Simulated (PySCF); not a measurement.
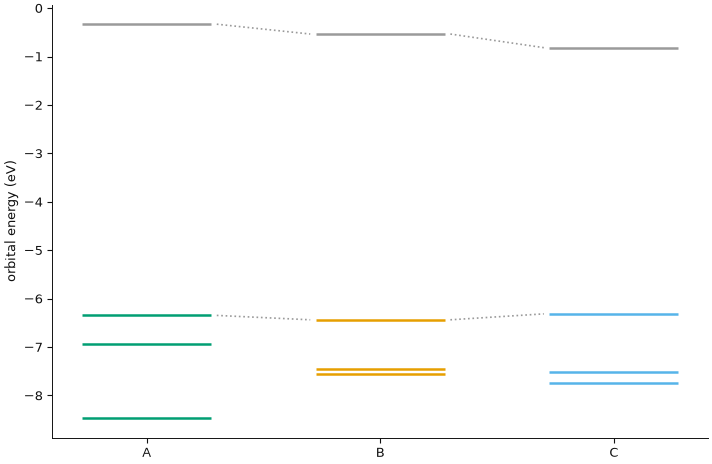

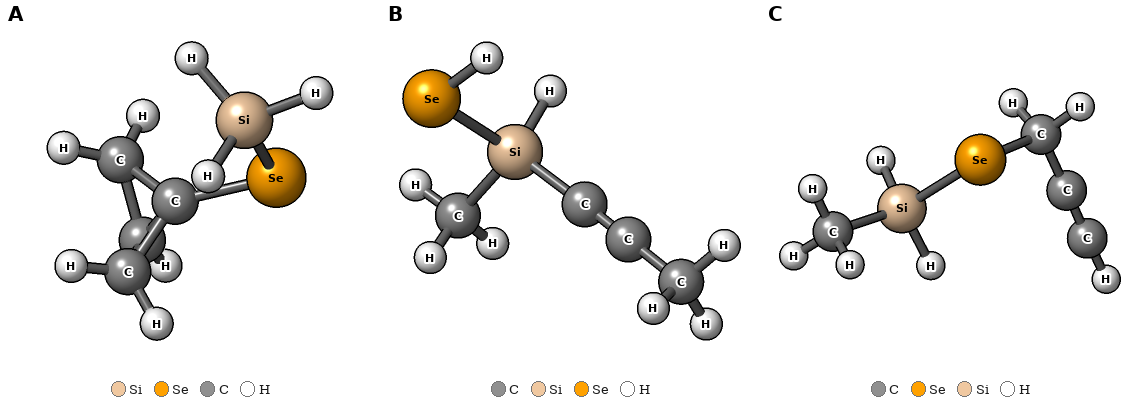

Related molecules: A is C₄H₈SeSi, SMILES [SiH3][Se][C@]12C[C@H]1C2; B is C₄H₈SeSi, SMILES CC#C[Si@@H](C)[SeH]; C is C₄H₈SeSi, SMILES C#CC[Se][SiH2]C. Frontier orbital energies, B3LYP/def2-SVPD in PySCF, at a GFN2-xTB geometry (no frequency check); drawn are at most three filled levels and, in grey, the LUMO with any level within 0.03 eV of it; dotted lines join the HOMOs and the LUMOs.

What does the change do to the frontier levels?

From A to B the HOMO falls by 0.09 eV and the LUMO falls by 0.20 eV, so the separation goes from 6.01 to 5.90 eV. From A to C the HOMO hardly moves and the LUMO falls by 0.48 eV, so the separation goes from 6.01 to 5.50 eV.

Caveats, for all or some of the runs: one conformer of a flexible molecule; spin-orbit coupling is left out, and with Se it can shift these levels and split any degenerate set; the tight-binding geometry is rougher than a DFT one and adds to the error.

Run times: 3 timed runs behind this (TDDFT B3LYP/def2-SVPD; inputs of 14 atoms) needed 38 to 46 s of wall time each, on one thread of Arm Neoverse V2. The hosts were shared with other jobs, which can slow a run.
